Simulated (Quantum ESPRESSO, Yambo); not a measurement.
# A GW chain in Yambo: ZrSeS (1T monolayer (Janus)), part 3 of 3

Wanted: ground state, empty states, screening and self-energy for ZrSeS (1T monolayer (Janus)).

Quantum ESPRESSO 7.5 and Yambo 5.3.0; PBE and many-body steps on it, plane waves. Known limits of the many-body steps: not at the basis limit; exchange with frozen shells missing; no spin-orbit coupling.

So far. Step 3 (Bands along the symmetry lines): The gap is 0.757 eV, −0.019 eV from the run before at this level. Step 4 (Empty states on the mesh, 6×6×1 mesh, 46 bands): On this mesh the gap is 0.757 eV.

### 6. Screening and self-energy, 6×6×1 mesh, 46 bands, screening to 54.4 eV

G0W0 replaces the xc potential by the self-energy, built once from these orbitals. Only a window of levels is corrected, while the sums run over the empty bands that the input names.

This step: G0W0 on PBE, plane waves, norm-conserving pseudopotentials.

File gw1.in:

```
HF_and_locXC
gw0
dyson
ppa
em1d
rim_cut
rim_w
RandQpts= 3000000
RandGvec= 100 RL
CUTGeo= "slab z"
RandGvecW= 9 RL
EXXRLvcs= 78 Ry
VXCRLvcs= 312 Ry
Chimod= "HARTREE"
% BndsRnXp
 1 | 46 |
%
NGsBlkXp= 4 Ry
% LongDrXp
 1 | 1 | 0 |
%
% GbndRnge
 1 | 46 |
%
DysSolver= "n"
ExtendOut
PPAPntXp= 27.21138 eV
% QPkrange
 1 | 1 | 16 | 19 |
 4 | 4 | 16 | 19 |
%
```

The run is started by

```sh
> OMP_NUM_THREADS=1 mpirun -n 4 yambo -F gw1.in -J gw1 -C gw1 > gw1.log
```

Output:

```text
 Yambo, version 5.3.0

 [02] CORE Variables Setup
 =========================

  [... cell, symmetries and grids as in the set-up ...]

  [02.05] Energies & Occupations
  ==============================

  [X] === General ===
  [X] Electronic Temperature                        :  0.000000  0.000000 [eV K]
  [X] Bosonic    Temperature                        :  0.000000  0.000000 [eV K]
  [X] Finite Temperature mode                       : no
  [X] El. density                                   :  0.17468E+24 [cm-3]
  [X] Fermi Level                                   : -0.627860 [eV]

  [X] === Gaps and Widths ===
  [X] Conduction Band Min                           :  0.757406 [eV]
  [X] Valence Band Max                              :  0.000000 [eV]
  [X] Filled Bands                                  :  17
  [X] Empty Bands                                   :   18   46
  [X] Direct Gap                                    :  1.264263 [eV]
  [X] Direct Gap localized at k                     :  1
  [X] Indirect Gap                                  :  0.757406 [eV]
  [X] Indirect Gap between kpts                     :   1   4
  [X] Last valence band width                       :  1.872880 [eV]
  [X] 1st conduction band width                     :  1.206504 [eV]

 [03] Transferred momenta grid and indexing
 ==========================================

 IBZ Q-points                                      :   7
 BZ  Q-points                                      :   36

 K/Q-points units:
 rlu = crystal or reduced units; cc = cartesian coordinates; iku = interal k-units

 Q [1]          [rlu]:  0.000000  0.000000  0.000000
 Q [2]          [rlu]: -0.13730E-16  0.16667       0.0000
 Q [3]          [rlu]: -0.27460E-16  0.33333       0.0000
 Q [4]          [rlu]:  0.41190E-16 -0.50000       0.0000
 Q [5]          [rlu]:  0.166667  0.166667  0.000000
 Q [6]          [rlu]:  0.166667  0.333333  0.000000
 Q [7]          [rlu]:  0.333333  0.333333  0.000000

 [04] Coloumb potential Random Integration (RIM)
 ===============================================

 Performing RIM of v_slab

  [04.01] RIM initialization
  ==========================

  * Diagonal components only detected *

  8 x (sBL volume)        :  0.041965 [a.u.]
  sBZ random points       :  3000000
  Points outside the sBZ  :  24001124
  RL volume               :  0.188845 [a.u.]
  Integrated volume       :  0.188836 [a.u.]

  [04.02] RIM integrals
  =====================

  Gamma point sphere radius             :  0.040088 [a.u.]
  Points outside the sphere             :  2398760
  [Int_sBZ(q=0) 1/q^2]*(Vol_sBZ)^(-1/3) =:  7.546339
                                 should be <:  7.795600

  Summary of Coulomb integrals for non-metallic bands |Q|[au] RIM/Bare

  Q [1] 0.100000E-4 0.968025 * Q [2] 0.170728 1.024959
  Q [5] 0.295710 1.031685 * Q [3] 0.341456 1.027770
  Q [6] 0.451704 1.018638 * Q [4] 0.512185 1.015183
  Q [7] 0.591420 1.011376
  Non-periodic chartesian directions : none
  Optical renormalization            :  30.23562 [au]
  Polarizability dimension           : length

 [05] Coloumb potential CutOffslab
 =================================

 Cut directionsZ
 Slab Cutoff:Z
 Symmetry test passed : yes

 [06] Dipoles
 ============

  [06.01] Setup: observables and procedures
  =========================================

  [WARNING] [x,Vnl] slows the Dipoles computation. To neglect it rename the ns.kb_pp file

 [07] Dynamic Dielectric Matrix (PPA)
 ====================================

 [WR./gw1//ndb.pp]---------------------------------------------------------------
  Brillouin Zone Q/K grids (IBZ/BZ)                :    7   36    7   36
  RL vectors                                       :  18355 [WF]
  Coulomb cutoff potential                         : slab z
  Electronic Temperature                           :  0.000000 [K]
  Bosonic    Temperature                           :  0.000000 [K]
  PPA    diel. fun.  energies                      : Perdew, Burke & Ernzerhof(X)+Perdew, Burke & Ernzerhof(C)
  wavefunctions                                    : Perdew, Burke & Ernzerhof(X)+Perdew, Burke & Ernzerhof(C)
  Global Gauge                                     : length
  X matrix size                                    :  181
  X band range                                     :    1   46
  X e/h energy range                               : -1.000000 -1.000000 [eV]
  X Time ordering                                  : R
  X Hxc Kernel                                     : HARTREE
  X Drude frequency                                :  0.000000  0.000000
  X poles                                          :  100.0000 [o/o]
  RL vectors in the sum                            :  18355
  [r,Vnl] included                                 : yes
  Field direction                                  :  0.707107E-5  0.707107E-5   0.00000
  BZ energy Double Grid                            : no
  BZ energy DbGd points                            : 0
  BZ Q point size factor                           : -1.000000
  X Optical Averaged directions                    : none

 [08] Local Exchange-Correlation + Non-Local Fock
 ================================================

 [VXC] Plane waves :  122137
 [EXS] Plane waves :  15193

 QP @ state[ 1 ] K range:  1  1
 QP @ state[ 1 ] b range:  16  19
 QP @ state[ 2 ] K range:   4   4
 QP @ state[ 2 ] b range:  16  19

 [xc] Functional : Perdew, Burke & Ernzerhof(X)+Perdew, Burke & Ernzerhof(C)
 [xc] LIBXC used to calculate xc functional
  PP Number of Atomic Species                      :  3
  NLCC RL compoments                               :  122137
  PP Number of Atomic Species                      :  3
  NLCC RL compoments                               :  122137

 [xc] E_xc :  -19.90001 [Ha]
      E_xc :  -39.80002 [Ry]

  Local XC kind (lXC) : Perdew, Burke & Ernzerhof(X)+Perdew, Burke & Ernzerhof(C)
  Non-Local XC kind (nlXC) : Hartree-Fock

  Corrections @ K [1] :  [eV]
 <16|nlXC|16> = -16.62550 -0.17998E-17 <16|lXC|16> = -13.92693  0.000000
 <17|nlXC|17> = -16.62550 -0.10748E-16 <17|lXC|17> = -13.92693 -0.18882E-15
 <18|nlXC|18> = -8.631939 -0.17814E-17 <18|lXC|18> = -13.94310  0.000000
 <19|nlXC|19> = -8.631961  0.14633E-17 <19|lXC|19> = -13.94313  0.000000

  Corrections @ K [4] :  [eV]
 <16|nlXC|16> = -16.32137 -0.51584E-17 <16|lXC|16> = -12.83572  0.94408E-16
 <17|nlXC|17> = -16.66375  0.27575E-17 <17|lXC|17> = -13.43753  0.94408E-16
 <18|nlXC|18> = -8.501215  0.28801E-17 <18|lXC|18> = -12.96635  0.000000
 <19|nlXC|19> = -8.657458 -0.17846E-17 <19|lXC|19> = -15.21304  0.000000

 [09] Dyson equation: Newton solver
 ==================================

  [09.01] RIM-W interpolation
  ===========================

  [WARNING] RIM-W works only for 2D semiconductors with slab cutoff
  Found compatible q grid: 2D
  q_min[ 1 ]:  0.16667      0.82011E-11   0.0000     [rlu]
   0.166667  0.083333  0.000000 [iku]
  q_min[ 2 ]:  0.13730E-16  0.16667       0.0000     [rlu]
  -0.10270E-10  0.16667       0.0000     [iku]
  G-vectors :   9
  G-vectors loaded:   63
  Number of interpolated frequencies:  2

  Evaluating coefficients q = 0
  Evaluating coefficients q = 0

  [09.02] RIM-W integrals
  =======================

  8 x (sBL volume)        :  0.041965 [a.u.]
  sBZ random points       :  3000000
  Points outside the sBZ  :  24001124
  RL volume               :  0.188845 [a.u.]
  Integrated volume       :  0.188836 [a.u.]

  [09.03] RIM integrals
  =====================

  Comparison between head Wc = W - v averages: < Wc > [au] RIM-W/RIM

   < -Wc [Q = 1] > 0.372564E-1 0.613188E-4 * < -Wc [Q = 2] > 0.004974 0.004793
   < -Wc [Q = 3] > 0.894809E-3 0.876779E-3 * < -Wc [Q = 4] > 0.302496E-3 0.299263E-3
   < -Wc [Q = 5] > 0.001304 0.001273 * < -Wc [Q = 6] > 0.427552E-3 0.422613E-3
   < -Wc [Q = 7] > 0.202374E-3 0.200970E-3

  Comparison between head Wc = W - v averages: < Wc > [au] RIM-W/RIM

   < -Wc [G = 1,G`=0] > 0.372564E-1 0.613188E-4 * < -Wc [G = 2,G`=0] >-0.002107 0.000000
   < -Wc [G = 3,G`=0] >-0.002107 0.000000 * < -Wc [G = 4,G`=0] > 0.348203E-4  0.00000
   < -Wc [G = 5,G`=0] > 0.348390E-4  0.00000 * < -Wc [G = 6,G`=0] > 0.126554E-3  0.00000
   < -Wc [G = 7,G`=0] > 0.126519E-3  0.00000 * < -Wc [G = 8,G`=0] >-0.326242E-4  0.00000
   < -Wc [G = 9,G`=0] >-0.326178E-4  0.00000

 [10] G0W0 (W PPA)
 =================

 [  GW  ] Bands range     :    1   46
 [GW/PPA] G damping       :  0.100000 [eV]

 QP @ state[ 1 ] K range:  1  1
 QP @ state[ 1 ] b range:  16  19
 QP @ state[ 2 ] K range:   4   4
 QP @ state[ 2 ] b range:  16  19

  Sc/G bands                                       :    1   46
  Sc/G damping                                     :  0.100000 ev
  Sc bands terminator                              : no
  Sx RL components                                 :  15193

  QP @ state[ 1 ] K range                          :  1  1
  QP @ state[ 1 ] b range                          :  16  19
  QP @ state[ 2 ] K range                          :   4   4
  QP @ state[ 2 ] b range                          :  16  19
  GF energies kind                                 : Perdew, Burke & Ernzerhof(X)+Perdew, Burke & Ernzerhof(C)
  GF WF`s kind                                     : Perdew, Burke & Ernzerhof(X)+Perdew, Burke & Ernzerhof(C)
  Xs energies kind                                 : Perdew, Burke & Ernzerhof(X)+Perdew, Burke & Ernzerhof(C)
  Xs WF`s kind                                     : Perdew, Burke & Ernzerhof(X)+Perdew, Burke & Ernzerhof(C)

 [14] Game Over & Game summary
```

This step gave:

```
G0W0 gap on the points computed              : 2.406 eV
starting gap on the mesh                     : 0.7574 eV
k of the valence top                         : 0, 0, 0
k of the conduction bottom                   : 0, -0.5, 0
least direct G0W0 gap on the computed points : 3.154 eV
Z at the valence top                         : 0.7464
Z at the conduction bottom                   : 0.7416
```

The gap on the mesh goes from 0.76 eV to 2.41 eV, a correction of +1.65 eV.

Limits: finite bands, cutoff and mesh; exchange with frozen shells missing; no spin-orbit coupling. v1 is the top filled band, c1 the lowest empty one. The levels before and after the correction (eV, zero at the valence-band top of each column):

```tsv
	conduction bottom	valence top
Kohn-Sham	0.76	0.00
G0W0	2.41	0.00
```

```tsv
	level	energy (eV)
Kohn-Sham	Γ v2-v1	0.000
Kohn-Sham	Γ c1-c2	1.264
Kohn-Sham	(0 -0.5 0) v2	-1.411
Kohn-Sham	(0 -0.5 0) v1	-1.012
Kohn-Sham	(0 -0.5 0) c1	0.757
Kohn-Sham	(0 -0.5 0) c2	2.813
G0W0	Γ v2-v1	0.000
G0W0	Γ c1-c2	3.154
G0W0	(0 -0.5 0) v2	-1.586
G0W0	(0 -0.5 0) v1	-1.121
G0W0	(0 -0.5 0) c1	2.406
G0W0	(0 -0.5 0) c2	4.896
```

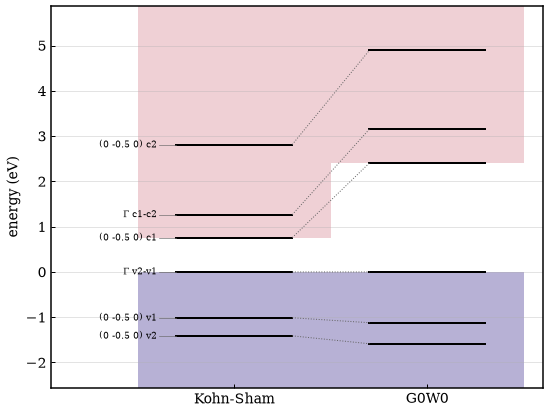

Levels before and after the correction. Shaded: valence and conduction bands.

### 7. Where the time went

Times are wall times on the hardware named with each run, good to a factor of about two.

```tsv
step	time	memory (GiB)
ground state	18 s	0.61
bands along the symmetry lines	12 s	0.48
empty states on the mesh	10 s	0.62
```

### 8. Results

```yaml
pbe_gap: 0.76 eV, indirect
g0w0_gap_on_the_mesh: 2.41 eV
gw_settings: 6×6×1 mesh, 46 bands, screening to 54.4 eV, Godby-Needs plasmon pole
known_limits: not at the basis limit; exchange with frozen shells missing; no spin-orbit coupling
```

In words: G0W0 moves the gap on the mesh from 0.76 eV to 2.41 eV (+1.65 eV), with Z of 0.75 and 0.74 at the edges. Only 2 of the mesh's irreducible points were corrected, so a valley elsewhere could overtake. The dearest step here is «screening and self-energy». Bands and cutoff are finite, so the gap is not at the basis limit. The miss can reach some tenths of an eV and take either sign; the mesh is an error of its own. In the G0W0 run levels were corrected at 2 k points alone, so a gap called «on the mesh» is the least over those, and an edge elsewhere would be missed. The norm-conserving file of at least one element keeps a d shell over frozen s and p shells of the same row. Exchange with those shells is missing from the self-energy, an error of 0.3 to 0.9 eV in cases checked, whose sign depends on which edge lies on those atoms. The many-body steps are scalar-relativistic: spin-orbit coupling is not in them.

[Paths, hosts, dates, memory and timing lines, banners, echoed tables and standing remarks are left out of the program output.]

[Logs are printed without paths, hosts, clocks, repeated set-up lines and the standing remarks that a program may print on its own settings, such as how far it seeks lower states.]

[Runs of the session that timed out or met a known fault of the program may be left out.]

[Hosts, paths, dates, database ids (printed as entryN), source tags and the programs' standing remarks are cut or masked in the printed files.]
